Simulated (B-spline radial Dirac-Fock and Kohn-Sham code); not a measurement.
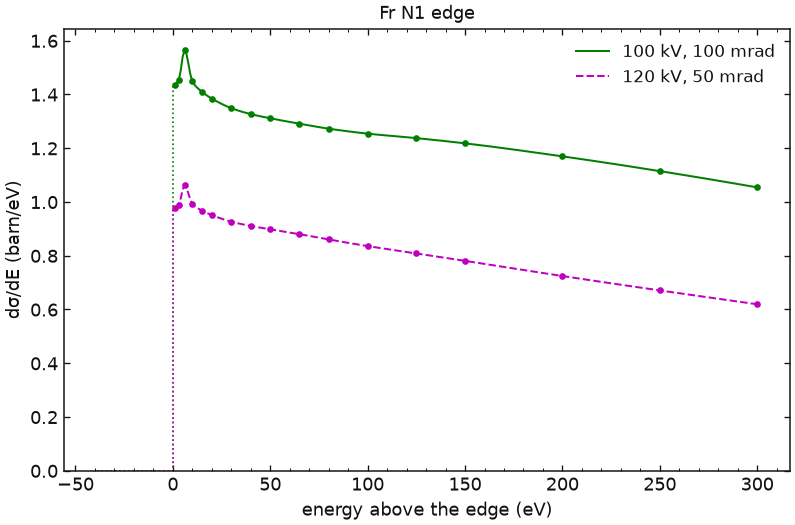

Energy-differential cross section of an inner-shell edge in electron energy loss, for the beam voltage and collection angle in the key. Species: neutral Fr, N1 (4s) edge at 1153.0 eV. Computed with a B-spline radial code: the first Born approximation on oscillator strengths in a Dirac–Hartree–Slater potential with a Latter tail, continuum alone (no white lines or fine structure).

What shape has the edge at 100 kV, 100 mrad?

A delayed maximum about 6.0 eV above the edge.
